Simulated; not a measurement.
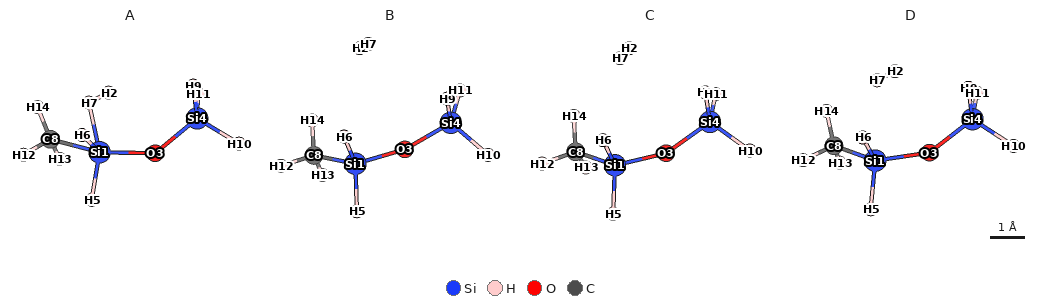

4 geometries from one relaxation of CH$_{10}$OSi$_{2}$ (started from a transition state, displaced along its imaginary mode), in shuffled order. A ball-and-stick model, seen at a tilt.

Method: RKS PBE0-D4/def2-TZVP. Settings: force threshold 0.005 eV/Å; at most 200 steps.

Question: Order the frames from highest to lowest energy.

Answer: A, D, C, B. They are steps 0, 4, 8, 31, at +50.6 kcal/mol, +6.98 kcal/mol, +0.40 kcal/mol relative to the last. Over 25 accepted moves (31 points after the start) the energy falls by 50.6 kcal/mol. Largest force component: 2.1 eV/Å at the start, 0.0025 eV/Å at the end. The line search rejected the trial steps at points 12, 14, 19, 20, 22, 23 of the run, counted from 0. The forces were under the threshold at step 24 (counted from 0), but the run went on from there. The atom that moves furthest after the best rigid fit is H7 (1.86 Å). Largest moves by element: H 1.86 Å, O 0.61 Å, C 0.50 Å, Si 0.37 Å. Near-neighbour distances that change, for instance: Si1–H7 1.708 → 3.691 Å, Si1–H2 1.869 → 3.481 Å, Si1–C8 2.018 → 1.857 Å, Si1–O3 1.673 → 1.639 Å. Bonds break, among them: Si1–H7 (1.71 → 3.69 Å). Among the angles between lasting bonds that change: O3–Si1–C8 136.8° → 109.7°, H5–Si1–C8 90.5° → 110.4°, Si1–C8–H14 130.1° → 111.0°. Among other motions, groups turn about Si1–O3 by about 75°, O3–Si4 by about 60°. Cost: 54 s on 8 threads of Arm Neoverse V1, with other jobs on the host.
